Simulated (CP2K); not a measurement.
# One shape, several levels: C3H6FN (SMILES C=CNCF)

Wanted: a comparison of 3 runs (PDG, GFN1-xTB, IPEA1-xTB) of C3H6FN. 

Program for the calculation: CP2K 2026.2.

4 further runs of the same task are left out: 4 set aside as unsound or not needed.

## (1) Starting point

The species is C3H6FN (11 atoms), meant as a singlet with charge 0. As SMILES, `C=CNCF`. The coordinates come from a GFN2-xTB relaxation. This is one conformer, not always the lowest.

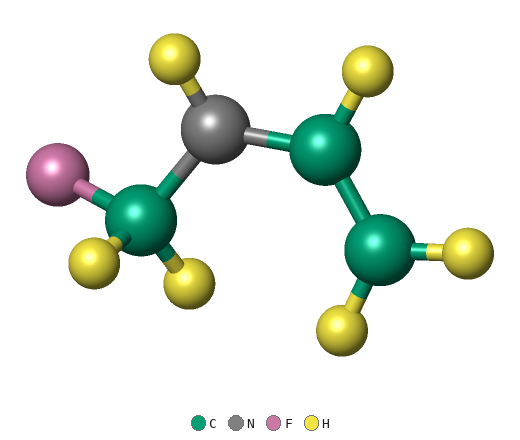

The structure, seen from a chosen angle (carbon teal, nitrogen grey, fluorine pink, hydrogen yellow).

## (2) Energy and forces at PDG (run 1)

molecule.xyz reads:

```xyz
11

C     -0.879200     1.397370     0.294120
C     -0.756170     0.171400     0.788250
N      0.029660    -0.851980     0.299140
C      0.936090    -0.668680    -0.782100
F      1.226830    -1.896220    -1.319050
H     -1.577790     2.086370     0.729610
H     -0.317130     1.754540    -0.549340
H     -1.340210    -0.131850     1.646360
H      0.307610    -1.561050     0.960420
H      0.461800    -0.074090    -1.570970
H      1.908510    -0.225810    -0.496430
```

calc.inp reads:

```
&FORCE_EVAL
    METHOD Quickstep
    &DFT
        &QS
            METHOD PDG
            EPS_DEFAULT 1.0E-10
            &SE
                &COULOMB
                    CUTOFF [angstrom] 50
                    RC_RANGE [angstrom] 0
                &END COULOMB
                &EXCHANGE
                    CUTOFF [angstrom] 50
                    RC_RANGE [angstrom] 0
                &END EXCHANGE
            &END SE
        &END QS
        &POISSON
            PERIODIC NONE
            POISSON_SOLVER ANALYTIC
        &END POISSON
        ! SCF settings
        &SCF
            SCF_GUESS ATOMIC
            EPS_SCF 1.0E-07
            MAX_SCF 150
            ADDED_MOS 8
            &DIAGONALIZATION
                ALGORITHM STANDARD
            &END DIAGONALIZATION
            &MIXING
                METHOD DIRECT_P_MIXING
                ALPHA 0.4
            &END MIXING
        &END SCF
        ! extra output
        &PRINT
            &MOMENTS
                PERIODIC F
                REFERENCE COM
                MAX_MOMENT 1
            &END MOMENTS
            &MO ON
                ENERGIES T
                OCCUPATION_NUMBERS T
                NDIGITS 6
                &EACH
                    QS_SCF 0
                &END EACH
                ADD_LAST NUMERIC
            &END MO
            &HIRSHFELD OFF
            &END HIRSHFELD
        &END PRINT
    &END DFT
    &SUBSYS
        ! vacuum box
        &CELL
            ABC 13.5 14 13.2
            PERIODIC NONE
        &END CELL
        &TOPOLOGY
            COORD_FILE_NAME molecule.xyz
            COORD_FILE_FORMAT XYZ
            &CENTER_COORDINATES
            &END CENTER_COORDINATES
        &END TOPOLOGY
    &END SUBSYS
    ! extra output
    &PRINT
        &FORCES ON
        &END FORCES
    &END PRINT
&END FORCE_EVAL

&GLOBAL
    PROJECT_NAME calc
    RUN_TYPE ENERGY_FORCE
    PRINT_LEVEL MEDIUM
&END GLOBAL
```

Run with:

```
$ OMP_NUM_THREADS=1 cp2k.psmp calc.inp > calc.out
```

Log:

```text
CP2K| version string:                                       CP2K version 2026.2
[...]
 GLOBAL| Method name                                                        CP2K
[...]
 GLOBAL| Run type                                                   ENERGY_FORCE
[...]
                             - Atoms:                                         11
[...]
                             - Spherical basis functions:                     26
[...]
 Number of electrons:                                                         30
[...]
     1 P_Mix/Diag. 0.40E+00    0.0     0.71376470       -31.4403426599 -3.14E+01
[...]
    22 DIIS/Diag.  0.48E-07    0.0     0.00000007       -38.9767662753  4.97E-14
  *** SCF run converged in    22 steps ***
  Core-core repulsion energy [eV]:                           2242.04865998667265
  Core Hamiltonian energy [eV]:                             -1714.27257490757870
  Two-electron integral energy [eV]:                        -3176.77566736459539
  Electronic energy [eV]:                                   -3302.66040858987662
  Total energy [eV]:                                        -1060.61174860320375
  Atomic reference energy [eV]:                              1061.38836309444491
  Heat of formation [kcal/mol]:                                17.90915704115023
[...]
 SE_DIPOLE| Moment [Debye]         -0.44828780      -0.77209723      -1.13257635
 SE_DIPOLE| Derivative [a.u.]       0.00000000       0.00000000       0.00000000
 ENERGY| Total FORCE_EVAL ( QS ) energy [hartree]            -38.976766275253638
[...]
```

It took 0.99 s on 1 thread of Intel Xeon 6975P-C (Granite Rapids), shared host; peak memory 0.19 GiB.

## (3) Energy and gradient at GFN1-xTB (run 2)

molecule.xyz is that of step 2.

qs.inp reads:

```
&GLOBAL
 PROJECT_NAME qs
 RUN_TYPE ENERGY_FORCE
 PRINT_LEVEL MEDIUM
&END GLOBAL

&FORCE_EVAL
 METHOD QS
 &DFT
  &QS
   METHOD XTB
   EPS_DEFAULT 1.0E-10
   &XTB
    GFN_TYPE 1
    CHECK_ATOMIC_CHARGES F
   &END XTB
  &END QS
  &POISSON
   PERIODIC NONE
   POISSON_SOLVER ANALYTIC
  &END POISSON
  ! self-consistent field
  &SCF
   SCF_GUESS ATOMIC
   EPS_SCF 1.0E-06
   MAX_SCF 100
   ADDED_MOS 8
   &DIAGONALIZATION
    ALGORITHM STANDARD
   &END DIAGONALIZATION
   &MIXING
    METHOD BROYDEN_MIXING
    ALPHA 0.2
    NBUFFER 8
   &END MIXING
   &SMEAR ON
    METHOD FERMI_DIRAC
    ELECTRONIC_TEMPERATURE [K] 300
   &END SMEAR
  &END SCF
  ! extra output
  &PRINT
   &MOMENTS
    PERIODIC F
    REFERENCE COM
    MAX_MOMENT 1
   &END MOMENTS
   &MO ON
    ENERGIES T
    OCCUPATION_NUMBERS T
    NDIGITS 6
    &EACH
     QS_SCF 0
    &END EACH
    ADD_LAST NUMERIC
   &END MO
   &HIRSHFELD OFF
   &END HIRSHFELD
  &END PRINT
 &END DFT
 ! structure
 &SUBSYS
  ! vacuum box
  &CELL
   ABC 15.5 16 15.2
   PERIODIC NONE
  &END CELL
  &TOPOLOGY
   COORD_FILE_NAME molecule.xyz
   COORD_FILE_FORMAT XYZ
   &CENTER_COORDINATES
   &END CENTER_COORDINATES
  &END TOPOLOGY
 &END SUBSYS
 ! extra output
 &PRINT
  &FORCES ON
  &END FORCES
 &END PRINT
&END FORCE_EVAL
```

Run with:

```
$ OMP_NUM_THREADS=1 cp2k.psmp qs.inp > qs.out
```

Log:

```text
CP2K| version string:                                       CP2K version 2026.2
[...]
 GLOBAL| Method name                                                        CP2K
[...]
 GLOBAL| Run type                                                   ENERGY_FORCE
[...]
                             - Atoms:                                         11
[...]
                             - Spherical basis functions:                     32
[...]
 Number of electrons:                                                         30
[...]
     1 NoMix/Diag. 0.20E+00    0.0     0.44517122       -17.8051979160 -1.78E+01
[...]
    24 Broy./Diag. 0.20E+00    0.0     0.00000033       -17.8825444828 -2.64E-07
  *** SCF run converged in    24 steps ***
[...]
  Fermi energy:                                                -0.25459196505308
[...]
 TB_DIPOLE| Moment [Debye]          0.22932815       0.84491715       1.18638192
 TB_DIPOLE| Derivative [a.u.]       0.00000000       0.00000000       0.00000000
[...]
 ENERGY| Total FORCE_EVAL ( QS ) energy [hartree]            -17.882544376279451
[...]
```

It took 1.1 s on 1 thread of Intel Xeon 6975P-C (Granite Rapids), shared host; peak memory 0.19 GiB.

## (4) Energy and forces at IPEA1-xTB (run 3)

calc.inp reads:

```
&GLOBAL
    PROJECT_NAME calc
    RUN_TYPE ENERGY_FORCE
    PRINT_LEVEL MEDIUM
&END

&FORCE_EVAL
    METHOD Quickstep
    &DFT
        CHARGE 0
        MULTIPLICITY 1
        # Quickstep
        &QS
            METHOD XTB
            EPS_DEFAULT 1.0E-10
            &XTB
                GFN_TYPE TBLITE
                &TBLITE
                    METHOD IPEA1
                &END
                CHECK_ATOMIC_CHARGES F
            &END
        &END
        # isolated system
        &POISSON
            PERIODIC NONE
            POISSON_SOLVER ANALYTIC
        &END
        # self-consistent field
        &SCF
            SCF_GUESS ATOMIC
            EPS_SCF 1.0E-06
            MAX_SCF 150
            ADDED_MOS 4
            &DIAGONALIZATION
                ALGORITHM STANDARD
            &END
            &MIXING
                METHOD DIRECT_P_MIXING
                ALPHA 0.4
            &END
            &SMEAR ON
                METHOD FERMI_DIRAC
                ELECTRONIC_TEMPERATURE [K] 300
            &END
        &END
        &PRINT
            &MOMENTS
                PERIODIC F
                REFERENCE COM
                MAX_MOMENT 1
            &END
            &MO ON
                ENERGIES T
                OCCUPATION_NUMBERS T
                NDIGITS 6
                &EACH
                    QS_SCF 0
                &END
                ADD_LAST NUMERIC
            &END
            &HIRSHFELD OFF
            &END
        &END
    &END
    &SUBSYS
        &CELL
            ABC [angstrom] 15.5 16 15.2
            PERIODIC NONE
        &END
        &COORD
            SCALED T
            C    0.43260903   0.58139344   0.51687007
            C    0.44054645   0.50477031   0.54937862
            N    0.49124516   0.44080906   0.51720033
            C    0.54972452   0.45226531   0.44606612
            F    0.56848194   0.37554406   0.41074046
            H    0.38753871   0.62445594   0.54552072
            H    0.46887161   0.60371656   0.46137928
            H    0.40286645   0.48581719   0.60583322
            H    0.50917742   0.39649219   0.56070559
            H    0.51912516   0.48942719   0.39416678
            H    0.61246129   0.47994469   0.46486020
        &END
    &END
    &PRINT
        &FORCES ON
        &END
    &END
&END
```

Run with:

```
$ OMP_NUM_THREADS=1 cp2k.psmp calc.inp > calc.out
```

Log:

```text
CP2K| version string:                                       CP2K version 2026.2
[...]
 GLOBAL| Method name                                                        CP2K
[...]
 GLOBAL| Run type                                                   ENERGY_FORCE
[...]
                             - Atoms:                                         11
[...]
                             - Spherical basis functions:                     37
[...]
 Number of electrons:                                                         30
[...]
  *** SCF run converged in    17 steps ***
[...]
 ENERGY| Total FORCE_EVAL ( QS ) energy [hartree]            -19.807174373796531
 FORCES| Atomic forces [hartree/bohr]
 FORCES|   Atom     x               y               z               |f|
 FORCES|      1  3.44371271E-03 -2.33726280E-03 -1.90351406E-04   4.16631591E-03
 FORCES|      2 -5.41644860E-04 -2.30932146E-03  1.98985781E-03   3.09610705E-03
 FORCES|      3 -4.34352964E-03 -8.27988264E-04 -7.77267160E-04   4.48953879E-03
 FORCES|      4  6.68120495E-03  6.39016205E-03 -9.02307936E-03   1.29185383E-02
 FORCES|      5 -7.91228431E-04 -1.80661540E-03  6.65431343E-04   2.08151400E-03
 FORCES|      6 -4.37489629E-03  5.40612866E-03  2.52007449E-03   7.39707510E-03
 FORCES|      7  1.98302311E-03  2.51062458E-03 -6.09312477E-03   6.88198997E-03
 FORCES|      8 -1.40312826E-03 -1.69918569E-03  2.89139887E-03   3.63540759E-03
 FORCES|      9  2.82635079E-03 -3.03819371E-03  3.44523390E-03   5.39337709E-03
 FORCES|     10  3.64942629E-03 -1.19258454E-03  4.03797903E-03   5.57187982E-03
 FORCES|     11 -7.12929036E-03 -1.09576341E-03  5.33847261E-04   7.23273610E-03
 FORCES| Sum    -1.04083409E-17  1.66750294E-16 -1.51354623E-16
 FORCES| Total atomic force                                       2.25437832E-16
[...]
```

Run time: 0.99 s. Hardware: 1 thread of Intel Xeon 6975P-C (Granite Rapids), shared host; peak memory 0.19 GiB.

## (5) Overview of the runs

```
run      level  SCF convergence threshold  iteration cap  energy (Eh)  dipole moment (D)  HOMO energy (eV)  LUMO energy (eV)  wall time
  1        PDG                      1e-07            150   -38.976766               1.44             -8.81              1.10     0.99 s
  2   GFN1-xTB                      1e-06            100   -17.882544               1.47            -10.77             -6.03      1.1 s
  3  IPEA1-xTB                      1e-06            150   -19.807174               1.36            -10.27             -6.11     0.99 s
```

## (6) Results

| quantity | value |
| --- | --- |
| run 3: total energy | -19.80717 Eh |
| run 3: dipole moment (from atomic charges alone) | 1.36 D |
| run 3: HOMO energy | -10.27 eV |
| run 3: LUMO energy | -6.11 eV |
| run 3: HOMO–LUMO gap | 4.17 eV |
| run 3: largest force on an atom | 0.664 eV/Å |

The dipole moment (its size) runs from 1.36 D (IPEA1-xTB) to 1.47 D (GFN1-xTB). Some of these are taken from atomic charges alone. Force-field and semi-empirical energies have zeros of their own, so their totals don't compare. All runs together took 3.1 s, the longest 1.1 s.
